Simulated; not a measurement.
# Where the states of glassy 30Al₂O₃-70P₂O₅ (mol %) lie

Glassy 30Al₂O₃-70P₂O₅ (mol %). The cell has 128 atoms. It was melted and quenched with a classical force field, then relaxed with the functional used here. A PBEsol calculation by the program (a plane-wave cutoff of 420 eV and the Γ point alone). The curves show what each element contributes.

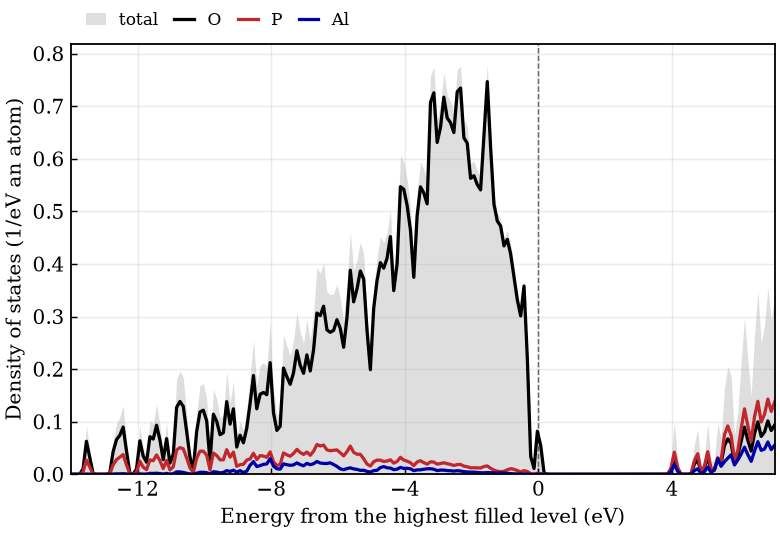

The gap between the highest filled and the lowest empty level is 4.1 eV. Only the Γ point was run; other k-points may narrow this a little. The uppermost 1.5 eV of filled states are almost all O p. Above the gap the curves fall short of the total, since atomic orbitals describe the empty states only in part. The lone peak at 4.1 eV is a single level: the Γ point catches only the bottom of that band, and more k-points would fill the empty stretch above it. Gaps from PBEsol are as a rule too small. This cell is one sample of the disorder; single levels at the edges of the gap, and with them its width, differ from sample to sample.

Measured cost: 38 s on 4 threads of AMD EPYC 7B13 (Zen 3), shared host (SCF and DOS, PBEsol, Al3P7O22, 128 atoms, k-mesh 1×1×1, cutoff 420 eV).
